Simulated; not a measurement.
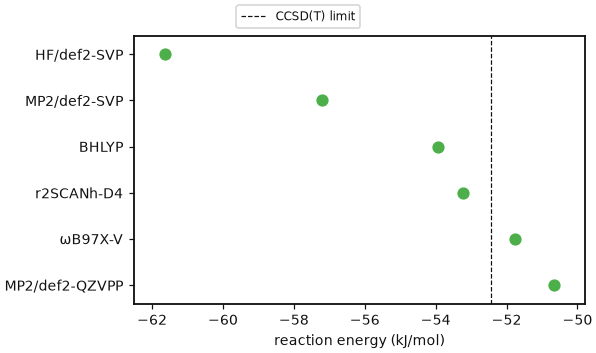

Electronic reaction energy of C₂H₈OSn ([CH3][SnH]([CH3])[OH]) + GeH₂Br₂ ([Br][GeH2][Br]) → CH₅BrOSn ([CH3][SnH]([OH])[Br]) + CH₅BrGe ([CH3][GeH2][Br]) (SMILES in brackets) at several levels (functionals in def2-TZVPP unless a basis is named), isolated molecules at PBE0-D4 triple-zeta geometries, minima by their frequencies, no zero-point or thermal terms. The line is frozen-core CCSD(T) at the basis limit (MP2 extrapolated from triple and quadruple zeta, plus CCSD(T) less MP2 in a smaller set). No dispersion term is added to BHLYP. The distance of HF/def2-SVP, MP2/def2-SVP and MP2/def2-QZVPP to the limit includes basis error. Core potentials past Kr. The limit lies 5.0 kJ/mol from CCSD(T)/def2-TZVPP, so the line itself is uncertain by a part of that.

**What range do the values span, the line included?**

From −61.6 kJ/mol (HF/def2-SVP) to −50.7 kJ/mol (MP2/def2-QZVPP).

**Give the values.**

```
         level  kJ/mol  less CCSD(T) limit
   HF/def2-SVP   −61.6                −9.2
  MP2/def2-SVP   −57.2                −4.8
         BHLYP   −53.9                −1.5
    r2SCANh-D4   −53.2                −0.8
       ωB97X-V   −51.8                 0.7
MP2/def2-QZVPP   −50.7                 1.8
 CCSD(T) limit   −52.4                 0.0
```

Note: no scalar relativity up to krypton; outer-core shells are correlated without core-valence functions, which makes the correlated values less sure; spin-orbit coupling is left out, and with Sn it can shift these values.
